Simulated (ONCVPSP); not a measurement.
# An ONCV potential for lead, from input to tests

Aim: build the potential from the settings below, then test how well it stands in for the atom: other configurations, scattering, ghost states and the plane-wave cutoff that it needs.

Program: ONCVPSP 4.0.1.1 (patched build). Reference atom: PBE, scalar-relativistic, spherical and spin-unpolarised. All values are calculated.

## (1) Settings

The settings as typed:

```json
{
  "element": "lead (Pb, Z = 82)",
  "type": "optimised norm-conserving Vanderbilt (ONCV)",
  "frozen core": "[Kr] 4d10 4f14",
  "valence charge": "22",
  "reference configuration": "5s2 5p6 5d10 6s2 6p2",
  "partial waves": "5s+6s: rc 1.30 bohr, ncon 4, nbas 7, qcut 9.4 1/bohr, 2 projectors; 5p+6p: rc 1.30 bohr, ncon 4, nbas 7, qcut 8.2 1/bohr, 2 projectors; 5d: rc 1.80 bohr, ncon 4, nbas 9, qcut 9.9 1/bohr, 2 projectors, debl 0.8 Ha; f scattering state at 0.13 Ha: rc 1.45 bohr, ncon 4, nbas 7, qcut 7 1/bohr, 2 projectors, debl 3.4 Ha",
  "local potential": "polynomial inside 0.95 bohr (lpopt 5, dvloc0 0 Ha)",
  "core correction": "Teter function, fcfact 3.75, rcfact 1.5"
}
```

## (2) Generation

File Pb.dat:

```
# ATOM AND REFERENCE CONFIGURATION
# atsym  z   nc   nv     iexc    psfile
  Pb 82.00   10    5        4      upf
#
#   n    l    f
    1    0    2.00
    2    0    2.00
    2    1    6.00
    3    0    2.00
    3    1    6.00
    3    2   10.00
    4    0    2.00
    4    1    6.00
    4    2   10.00
    4    3   14.00
    5    0    2.00
    5    1    6.00
    5    2   10.00
    6    0    2.00
    6    1    2.00
#
# PSEUDOPOTENTIAL AND OPTIMIZATION
# lmax
    3
#
#   l,   rc,      ep,       ncon, nbas, qcut
    0    1.30    0.00    4    7    9.40
    1    1.30    0.00    4    7    8.20
    2    1.80    0.00    4    9    9.90
    3    1.45    0.13    4    7    7.00
#
# LOCAL POTENTIAL
# lloc, lpopt,  rc(5),   dvloc0
    4    5    0.95    0.00
#
# VANDERBILT-KLEINMAN-BYLANDER PROJECTORs
# l, nproj, debl
    0    2    1.10
    1    2    2.30
    2    2    0.80
    3    2    3.40
#
# MODEL CORE CHARGE
# icmod, fcfact, rcfact
    3    3.75    1.50
#
# LOG DERIVATIVE ANALYSIS
# epsh1, epsh2, depsh
   -7.00    5.00    0.04
#
# OUTPUT GRID
# rlmax, drl
    6.00    0.01
#
# TEST CONFIGURATIONS
# ncnf
    4
# nvcnf
#   n    l    f
    5
    5    0    2.00
    5    1    6.00
    5    2   10.00
    6    0    2.00
    6    1    1.00
#
    5
    5    0    2.00
    5    1    6.00
    5    2   10.00
    6    0    2.00
    6    1    0.00
#
    5
    5    0    2.00
    5    1    6.00
    5    2   10.00
    6    0    1.00
    6    1    0.00
#
    5
    5    0    2.00
    5    1    6.00
    5    2    9.00
    6    0    2.00
    6    1    2.00
#
```

On the command line:

```sh
$ oncvpsp.x < Pb.dat > Pb.out
```

What the program wrote to Pb.out (without the consistency checks and plot data):

```text
ONCVPSP  (Optimized Norm-Conservinng Vanderbilt PSeudopotential)
scalar-relativistic version 4.0.1.1, modified

#   n    l    f        energy (Ha)
    1    0    2.00    -3.2390345E+03
    2    0    2.00    -5.7932867E+02
    2    1    6.00    -4.9682245E+02
    3    0    2.00    -1.3906926E+02
    3    1    6.00    -1.1541788E+02
    3    2   10.00    -9.1324673E+01
    4    0    2.00    -3.1486560E+01
    4    1    6.00    -2.3737587E+01
    4    2   10.00    -1.4776623E+01
    4    3   14.00    -4.8836788E+00
    5    0    2.00    -5.2978488E+00
    5    1    6.00    -3.1543832E+00
    5    2   10.00    -7.7824862E-01
    6    0    2.00    -4.4247095E-01
    6    1    2.00    -1.2853929E-01

Reference configufation results
  iterations    22
  all-electron total energy (Ha)   -2.08819075D+04

Begin loop to  construct optimized pseudo wave functions
and semi-local pseudopoentials for all angular momenta

Calculating optimized projector #   1

 for l=   0

    Fraction of norm inside rc  0.937684
    Optimizing pswf for qcut=   9.39 a_B^-1,  ecut=  44.10 Ha
    Residual kinetic energy error=  1.37D-05 Ha

    Energy error per electron        Cutoff
         Ha          eV             Ha
         0.01000     0.27211       28.87
         0.00100     0.02721       35.08
         0.00010     0.00272       39.96
         0.00001     0.00027       49.13

Calculating optimized projector #   2

 for l=   0

    Fraction of norm inside rc  0.070508
    Optimizing pswf for qcut=   9.39 a_B^-1,  ecut=  44.10 Ha
    Residual kinetic energy error=  2.11D-05 Ha

    Energy error per electron        Cutoff
         Ha          eV             Ha
         0.01000     0.27211       26.25
         0.00100     0.02721       34.15
         0.00010     0.00272       40.30
         0.00001     0.00027       54.16

Calculating optimized projector #   1

 for l=   1

    Fraction of norm inside rc  0.849361
    Optimizing pswf for qcut=   8.21 a_B^-1,  ecut=  33.67 Ha
    Residual kinetic energy error=  5.90D-04 Ha

    Energy error per electron        Cutoff
         Ha          eV             Ha
         0.01000     0.27211       21.08
         0.00100     0.02721       31.50
         0.00010     0.00272       78.67
         0.00001     0.00027       97.03

Calculating optimized projector #   2

 for l=   1

    Fraction of norm inside rc  0.028793
    Optimizing pswf for qcut=   8.21 a_B^-1,  ecut=  33.67 Ha
    Residual kinetic energy error=  1.43D-04 Ha

    Energy error per electron        Cutoff
         Ha          eV             Ha
         0.01000     0.27211       10.83
         0.00100     0.02721       25.31
         0.00010     0.00272       35.17
         0.00001     0.00027       83.08

   Wellstate for l =  2  n =  6
     eigenvalue =   0.0218
     asymptotic potential =   0.5218
     half-point radius = 57.0282

Calculating optimized projector #   1

 for l=   2

    Fraction of norm inside rc  0.849250
    Optimizing pswf for qcut=   9.91 a_B^-1,  ecut=  49.09 Ha
    Residual kinetic energy error=  4.03D-09 Ha

    Energy error per electron        Cutoff
         Ha          eV             Ha
         0.01000     0.27211       21.10
         0.00100     0.02721       27.06
         0.00010     0.00272       32.37
         0.00001     0.00027       37.12

Calculating optimized projector #   2

 for l=   2

    Fraction of norm inside rc  0.001165
    Optimizing pswf for qcut=   9.91 a_B^-1,  ecut=  49.09 Ha
    Residual kinetic energy error=  6.19D-09 Ha

    Energy error per electron        Cutoff
         Ha          eV             Ha
         0.01000     0.27211        0.39
         0.00100     0.02721       10.21
         0.00010     0.00272       17.40
         0.00001     0.00027       23.80

   Wellstate for l =  3  n =  5
     eigenvalue =   0.1300
     asymptotic potential =   0.6300
     half-point radius = 19.1358

   Wellstate for l =  3  n =  7
     eigenvalue =   3.5300
     asymptotic potential =   4.0300
     half-point radius =  3.4777

Calculating optimized projector #   1

 for l=   3

    Fraction of norm inside rc  0.000125
    Optimizing pswf for qcut=   6.99 a_B^-1,  ecut=  24.46 Ha
    Residual kinetic energy error=  1.37D-06 Ha

    Energy error per electron        Cutoff
         Ha          eV             Ha
         0.01000     0.27211        0.36
         0.00100     0.02721        1.43
         0.00010     0.00272        7.58
         0.00001     0.00027       16.72

Calculating optimized projector #   2

 for l=   3

    Fraction of norm inside rc  0.129543
    Optimizing pswf for qcut=   6.99 a_B^-1,  ecut=  24.46 Ha
    Residual kinetic energy error=  2.34D-02 Ha

    Energy error per electron        Cutoff
         Ha          eV             Ha
         0.01000     0.27211       29.12
         0.00100     0.02721       94.46
         0.00010     0.00272      121.63
         0.00001     0.00027      136.91

Construct Vanderbilt / Kleinmman-Bylander projectors

B matrix Hermiticity error, ll=   0
   1   2    1.2052E-03

  Orthonormal projector coefficients  2.3717E+01  3.2164E+00

B matrix Hermiticity error, ll=   1
   1   2    4.3598E-04

  Orthonormal projector coefficients  1.7147E+01  2.9990E+00

B matrix Hermiticity error, ll=   2
   1   2    1.2215E-05

  Orthonormal projector coefficients  8.9200E+00  8.9540E-01

B matrix Hermiticity error, ll=   3
   1   2   -7.2186E-06

  Orthonormal projector coefficients  1.3568E+01  3.5083E+00

Model core correction analysis
  based on d2Exc/dn_idn_j

d2excae - all-electron derivatives

   -3.133266D-02   -2.694510D-02   -1.582509D-02   -2.160550D-03
   -1.057068D-03
   -2.694516D-02   -2.624638D-02   -1.875850D-02   -2.895674D-03
   -1.066336D-03
   -1.582516D-02   -1.875854D-02   -1.948456D-02   -8.700661D-03
   -3.283317D-03
   -2.160511D-03   -2.895529D-03   -8.700208D-03   -2.307774D-02
   -1.701711D-02
   -1.057075D-03   -1.066297D-03   -3.282864D-03   -1.701558D-02
   -2.264537D-02

d2excps - pseudofunction derivatives with no core correction

   -4.497323D-02   -3.581935D-02   -1.978948D-02   -3.727016D-03
   -1.623089D-03
   -3.582004D-02   -3.156802D-02   -2.109502D-02   -3.956649D-03
   -1.423599D-03
   -1.978993D-02   -2.109514D-02   -2.045744D-02   -9.132089D-03
   -3.441855D-03
   -3.727159D-03   -3.956544D-03   -9.131632D-03   -2.327497D-02
   -1.708852D-02
   -1.623164D-03   -1.423578D-03   -3.441402D-03   -1.708700D-02
   -2.267096D-02

rms 2nd derivative error    4.116941E-03

rmatch, rhocmatch    0.7185   29.2398

Teter function model core charge with specified parameters

d2excps - pseudofunction derivatives with core correction

   -2.829744D-02   -2.435321D-02   -1.513247D-02   -2.221167D-03
   -9.696798D-04
   -2.435325D-02   -2.342074D-02   -1.753980D-02   -3.025425D-03
   -9.907468D-04
   -1.513250D-02   -1.753979D-02   -1.869666D-02   -8.823410D-03
   -3.276347D-03
   -2.221127D-03   -3.025283D-03   -8.822954D-03   -2.308296D-02
   -1.702009D-02
   -9.696805D-04   -9.907033D-04   -3.275894D-03   -1.701857D-02
   -2.264231D-02

rms 2nd derivative error    1.187966E-03

Pseudoatom total energy -195.143536

Diagnostic tests using Vanderbilt-Kleinman-Bylander pseudopotentials
  1 or more projectors used as specified by nproj input data

   l    rcore       rmatch      e in        delta e   norm test  slope test

   0   1.3068104   1.3464880  -5.2978488   0.0000018   1.0003320   1.0003199
   0   1.3068104   1.3464880  -0.4424710   0.0000178   1.0000928   1.0000810

   1   1.3068104   1.3464880  -3.1543832  -0.0000143   1.0002615   1.0002820
   1   1.3068104   1.3464880  -0.1285393   0.0000104   1.0001189   1.0001049

   2   1.8051095   1.8599165  -0.7782486   0.0000003   1.0001541   1.0001700
   2   1.8051095   1.8599165   0.0217514   0.0000089   1.0003010   1.0003010

   3   1.4553795   1.4995679   0.1300000   0.0000487   1.0001711   1.0001711
   3   1.4553795   1.4995679   3.5300000   0.0000375   1.0003512   1.0003512

 Testing for bound ghosts
   n   l    E NL Schr. Eq   E Basis Diag.   E Cutoff

   1   0       -5.297847       -5.297846    111.55
   2   0       -0.442453       -0.375705    111.55

   2   1       -3.154398       -3.154387    130.91
   3   1       -0.128529        0.083908    130.91

   3   2       -0.778248       -0.778180    136.35

 Testing for highly-localized positive-energy ghosts
       l    <radius>/rc     E Basis Diag.   E Cutoff

       0        0.241843        3.214964    111.55  WARNING - GHOST(+)

Test configuration 0

   n   l     f        eae           eps        diff
   1   0  2.0000-3239.03445423
   2   0  2.0000 -579.32866961
   2   1  6.0000 -496.82245232
   3   0  2.0000 -139.06925552
   3   1  6.0000 -115.41787571
   3   2 10.0000  -91.32467310
   4   0  2.0000  -31.48655995
   4   1  6.0000  -23.73758743
   4   2 10.0000  -14.77662339
   4   3 14.0000   -4.88367876
   5   0  2.0000   -5.29784881   -5.29784704    1.77D-06
   5   1  6.0000   -3.15438321   -3.15439756   -1.43D-05
   5   2 10.0000   -0.77824862   -0.77824836    2.65D-07
   6   0  2.0000   -0.44247095   -0.44245314    1.78D-05
   6   1  2.0000   -0.12853929   -0.12852889    1.04D-05

    Total energies and differences
      AE_ref= -2.08819075D+04  AE_tst= -2.08819075D+04  dif=  0.00D+00
      PS_ref= -1.95143536D+02  PS_tst= -1.95143536D+02  dif=  5.68D-13
      PSP excitation error= -5.68D-13

Test configuration 1

   n   l     f        eae           eps        diff
   1   0  2.0000-3239.31894274
   2   0  2.0000 -579.61223514
   2   1  6.0000 -497.10609266
   3   0  2.0000 -139.35262244
   3   1  6.0000 -115.70125137
   3   2 10.0000  -91.60800694
   4   0  2.0000  -31.76984434
   4   1  6.0000  -24.02086295
   4   2 10.0000  -15.05986909
   4   3 14.0000   -5.16689211
   5   0  2.0000   -5.58083460   -5.58097074   -1.36D-04
   5   1  6.0000   -3.43752466   -3.43760281   -7.81D-05
   5   2 10.0000   -1.06031038   -1.06028599    2.44D-05
   6   0  2.0000   -0.70661687   -0.70660476    1.21D-05
   6   1  1.0000   -0.36222222   -0.36220918    1.30D-05

    Total energies and differences
      AE_ref= -2.08819075D+04  AE_tst= -2.08816658D+04  dif=  2.42D-01
      PS_ref= -1.95143536D+02  PS_tst= -1.94901783D+02  dif=  2.42D-01
      PSP excitation error= -9.89D-05

Test configuration 2

   n   l     f        eae           eps        diff
   1   0  2.0000-3239.65592507
   2   0  2.0000 -579.94728826
   2   1  6.0000 -497.44129063
   3   0  2.0000 -139.68721944
   3   1  6.0000 -116.03586365
   3   2 10.0000  -91.94254402
   4   0  2.0000  -32.10419988
   4   1  6.0000  -24.35518634
   4   2 10.0000  -15.39411758
   4   3 14.0000   -5.50105429
   5   0  2.0000   -5.91422626   -5.91469408   -4.68D-04
   5   1  6.0000   -3.77095058   -3.77118709   -2.37D-04
   5   2 10.0000   -1.39084196   -1.39078109    6.09D-05
   6   0  2.0000   -1.00851265   -1.00853614   -2.35D-05

    Total energies and differences
      AE_ref= -2.08819075D+04  AE_tst= -2.08811717D+04  dif=  7.36D-01
      PS_ref= -1.95143536D+02  PS_tst= -1.94407465D+02  dif=  7.36D-01
      PSP excitation error= -3.29D-04

Test configuration 3

   n   l     f        eae           eps        diff
   1   0  2.0000-3240.10002336
   2   0  2.0000 -580.38714100
   2   1  6.0000 -497.88124369
   3   0  2.0000 -140.12685362
   3   1  6.0000 -116.47550149
   3   2 10.0000  -92.38198669
   4   0  2.0000  -32.54357021
   4   1  6.0000  -24.79442974
   4   2 10.0000  -15.83313271
   4   3 14.0000   -5.93987984
   5   0  2.0000   -6.35113799   -6.35252353   -1.39D-03
   5   1  6.0000   -4.20697571   -4.20754536   -5.70D-04
   5   2 10.0000   -1.81672019   -1.81651528    2.05D-04
   6   0  1.0000   -1.37769866   -1.37792998   -2.31D-04

    Total energies and differences
      AE_ref= -2.08819075D+04  AE_tst= -2.08799807D+04  dif=  1.93D+00
      PS_ref= -1.95143536D+02  PS_tst= -1.93215844D+02  dif=  1.93D+00
      PSP excitation error= -8.90D-04

Test configuration 4

   n   l     f        eae           eps        diff
   1   0  2.0000-3239.54957850
   2   0  2.0000 -579.84933343
   2   1  6.0000 -497.34301449
   3   0  2.0000 -139.58640151
   3   1  6.0000 -115.93496710
   3   2 10.0000  -91.84263098
   4   0  2.0000  -32.00053905
   4   1  6.0000  -24.25129003
   4   2 10.0000  -15.29021116
   4   3 14.0000   -5.39646270
   5   0  2.0000   -5.79696752   -5.79679593    1.72D-04
   5   1  6.0000   -3.64211405   -3.64252622   -4.12D-04
   5   2  9.0000   -1.23099591   -1.23160880   -6.13D-04
   6   0  2.0000   -0.79233867   -0.79214181    1.97D-04
   6   1  2.0000   -0.41566433   -0.41561242    5.19D-05

    Total energies and differences
      AE_ref= -2.08819075D+04  AE_tst= -2.08809093D+04  dif=  9.98D-01
      PS_ref= -1.95143536D+02  PS_tst= -1.94144751D+02  dif=  9.99D-01
      PSP excitation error= -5.78D-04
```

Wall time 7.7 s (1 thread of Neoverse-N1, shared host).

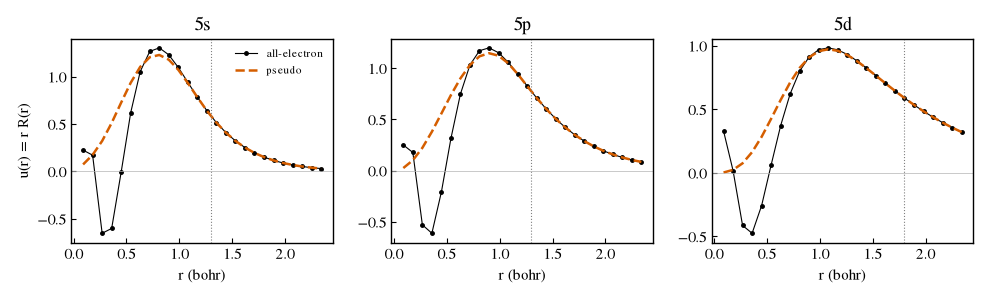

Bound waves of the atom and their pseudo partners (5s, 5p, 5d), with the matching radii dotted. The curves join 26 sampled radii, too few to resolve the innermost nodes.

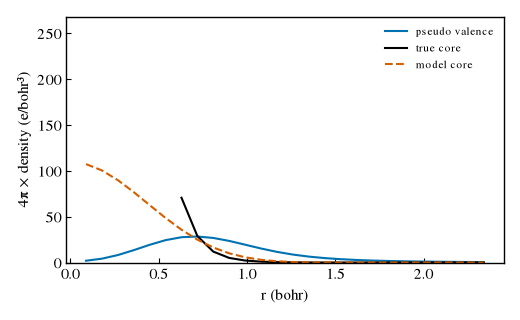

Valence density, true core and model core. The true core is left out near the nucleus, where the program caps it.

## (3) Transferability, from the output's test configurations

Excitation and ionisation energies from 5s2 5p6 5d10 6s2 6p2, with the error of the potential.

```csv
valence configuration,charge,ΔE all-electron (eV),error AE − PS (meV)
5s2 5p6 5d10 6s2 6p1,+1,6.576,-2.7
5s2 5p6 5d10 6s2 6p0,+2,20.021,-9.0
5s2 5p6 5d10 6s1 6p0,+3,52.431,-24
5s2 5p6 5d9 6s2 6p2,+1,27.163,-16
```

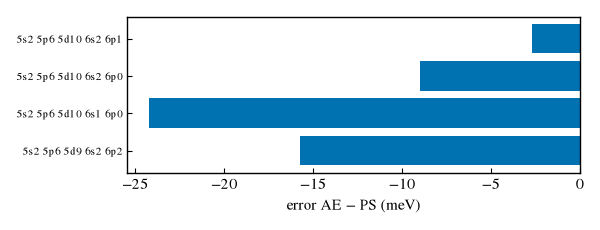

Error of the potential in each test configuration.

## (4) Scattering by logarithmic derivatives

Taken from the files of the generation run. The phase is arctan(r·R′/R) of the radial function R, unwrapped, with energies in Ha. A pole is an energy at which the radial function vanishes at the test radius. The pseudo phase is shifted by a multiple of π to meet the all-electron one at the reference energy. Levels narrower than the energy grid can be missing from the poles. The last column is the largest difference on the grid between −0.5 and +0.5 Ha.

| channel | radius (bohr) | reference (Ha) | poles AE | poles PS | window around the reference with phases within 0.05 rad (Ha) | largest difference near zero (rad) |
| --- | --- | --- | --- | --- | --- | --- |
| s | 1.32 | -0.44 | -4.39 | -4.39, 3.22 | below 2.8 | 0.000 |
| p | 1.32 | -0.13 | -1.55 | -1.55 | the whole range | 0.000 |
| d | 1.83 | -0.78 | -0.17 | -0.17 | the whole range | 0.000 |
| f | 1.47 | 0.13 | -4.86, 4.90 | 4.88 | above -4.7 | 0.000 |

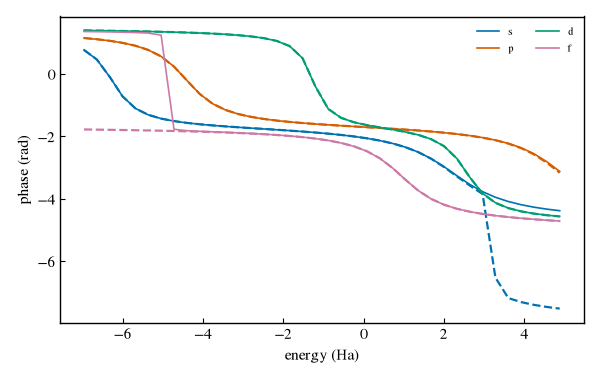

Phases by channel: all-electron solid, pseudo dashed.

## (5) Convergence and ghost test

From the same output: the cutoffs (Ha) at which the residual kinetic energy of the hardest occupied pseudo-wave falls to 1 and 0.1 mHa per electron are 35 Ha and 79 Ha.

The program's own ghost test: no bound ghost flagged; GHOST(+) flagged for s at 87.5 eV.

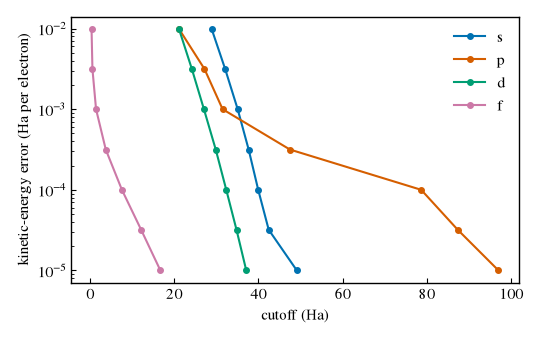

Convergence profile of the first projector's wave in each channel.

## (6) Outcome

| quantity | value |
| --- | --- |
| cutoffs for 1 and 0.1 mHa per electron, occupied waves | 35 Ha and 79 Ha |
| bound ghosts | none found |
| GHOST(+) flags | s at 87 eV |
| largest test error (AE − PS) | -24 meV, for 5s2 5p6 5d10 6s1 6p0 |
| largest phase difference near zero energy, channels read | 0.000 rad |
| rms error of d²Exc/dn², without and with the model core | 4.12 and 1.19 mHa |

In words: The worst unpolarised test, 5s2 5p6 5d10 6s1 6p0, is off by 24 meV on 52.4 eV; by total energies transferability rates as good. The potential is hard: the looser tolerance needs 35 Ha. No bound ghost shows below the valence levels. Near zero energy the phases of the channels with partial waves agree within 0.001 rad. The program also flags highly localised states, GHOST(+) (s). Note that the frozen 4f shell (-133 eV) lies hardly deeper, if at all, than the valence 5s shell (-144 eV). These are tests on the free atom; a crystal test is still owed.
